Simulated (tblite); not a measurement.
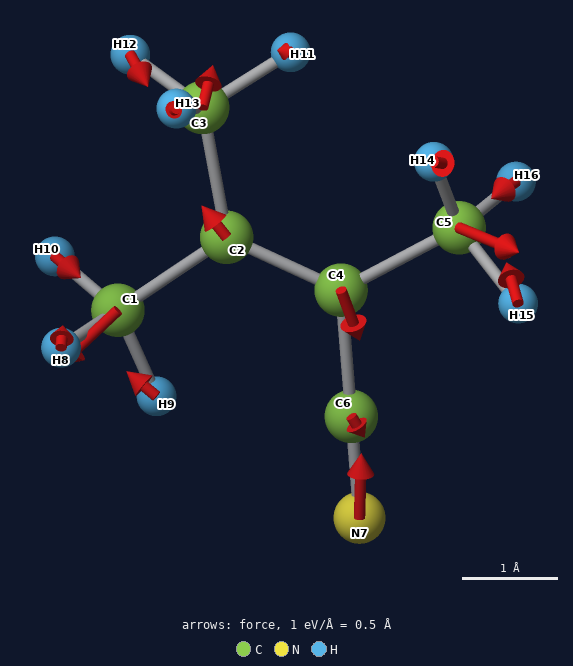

Starting geometry of C$_{6}$H$_{9}$N with the computed forces as red arrows. Style: ball-and-stick. Shown at a tilt.

These are results of GFN2-xTB geometry optimisation, gas phase in tblite 0.8.0, not measurements. 

Q: Is this structure relaxed? If not, where do the atoms go?

A: It isn't relaxed: the largest force vector, on C5, is 2.07 eV/Å. The final displacements have little in common with the starting forces (cosine between the two patterns 0.21). The energy falls by 8.95 kcal/mol in 143 geometry steps. The atom that moves furthest after the best rigid fit is H16 (0.69 Å). By element the largest moves are H 0.69 Å, N 0.28 Å, C 0.16 Å. Among the contacts that change: C5–H15 1.135 → 1.088 Å, C4–C6 1.443 → 1.410 Å, C1–C2 1.463 → 1.494 Å, C4–C5 1.476 → 1.505 Å. Bond angles that change, for instance: H14–C5–H15 103.4° → 108.6°, H14–C5–H16 113.0° → 108.0°, C4–C5–H16 115.3° → 110.5°. Among other motions, groups turn about C2–C3 by about 40°, C4–C5 by about 40°.
